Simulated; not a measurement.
# Bands of BAs along high-symmetry lines

Two layers of BAs, a = 3.372 Å in the plane. The bands below were calculated with the PBE functional (a plane-wave cutoff of 420 eV and 6 × 6 × 1 k-points). Dots are the computed points. Zero is the top of the valence band.

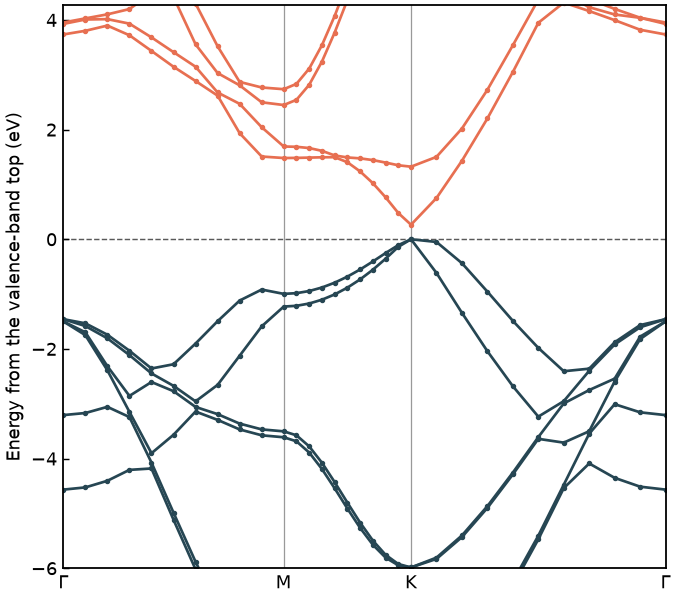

## Read from the plot

1. Where on the path is the highest filled state?
2. Where does the lowest empty state lie?
3. Is the gap on this path direct, and how large is it?

## Answers

1. At K.
2. At K.
3. Direct, 0.27 eV.

PBE as a rule gives too small a gap, so the measured one is probably larger. Spin–orbit coupling isn't included.

Cost of the run (SCF and bands, PBE, BAs, 4 atoms, k-mesh 6×6×1, cutoff 420 eV): 2.9 s of wall time on 4 threads of Arm Neoverse V1, shared host.
